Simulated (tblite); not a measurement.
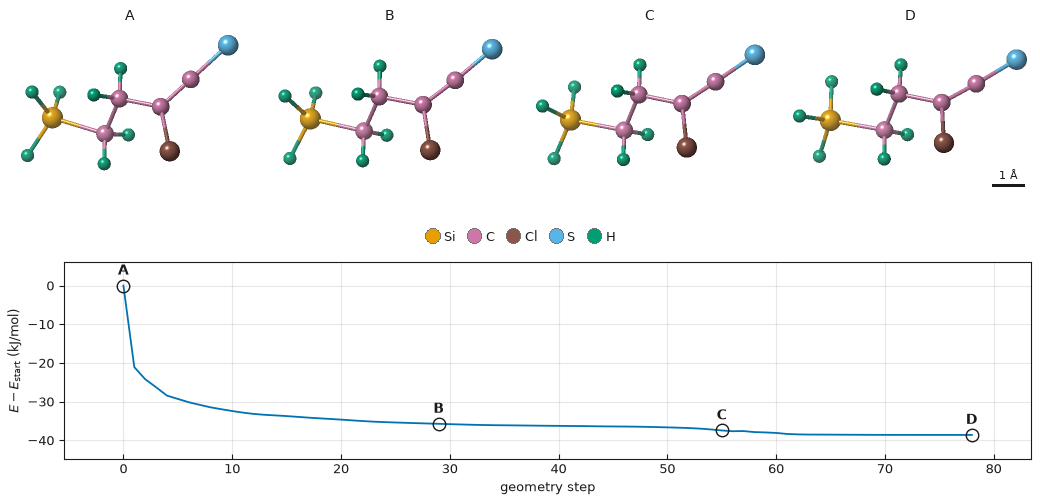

Frames of a relaxation of C4H7ClSSi, marked on the history of the run. A ball-and-stick model, seen at a tilt.

Level of theory: GFN2-xTB geometry optimisation, gas phase in tblite. 

### What happens along the run?

The atom that moves furthest after the best rigid fit is an H atom (0.86 Å). Largest moves by element: H 0.86 Å, S 0.58 Å, Cl 0.38 Å, C 0.25 Å, Si 0.11 Å. Some distances before and after: C–S 1.640 → 1.559 Å, C–C 1.455 → 1.504 Å, C–Si 1.859 → 1.905 Å, C–H 1.117 → 1.091 Å. Among the angles between lasting bonds that change: C–C–C 118.3° → 124.9°, Si–C–C 106.3° → 112.5°, C–C–H 114.2° → 108.3°. Among other motions, groups turn about C–Si by about 30°. Over 78 geometry steps the energy falls by 38.6 kJ/mol. From step 0 to 29: an H atom moves most (0.29 Å), energy −35.7 kJ/mol. From step 29 to 55: an H atom moves most (0.34 Å), energy −1.71 kJ/mol. From step 55 to 78: an H atom moves most (0.32 Å), energy −1.16 kJ/mol.

```csv
step,"E − E(0), kJ/mol"
0,0.00
1,-21.07
2,-24.18
3,-26.26
4,-28.43
5,-29.29
6,-30.14
7,-30.81
8,-31.46
9,-31.95
10,-32.42
14,-33.55
17,-34.12
21,-34.83
24,-35.28
28,-35.64
31,-35.89
35,-36.10
39,-36.23
42,-36.31
46,-36.43
49,-36.57
53,-36.97
57,-37.60
60,-38.08
64,-38.51
67,-38.55
71,-38.58
74,-38.59
78,-38.60
```

Timing: the GFN2-xTB geometry optimisation behind this (14 atoms in its input) took 0.66 s (wall time) on one thread of Arm Neoverse V1, with a peak memory of 0.18 GiB. The host was shared with other jobs, which can slow a run.
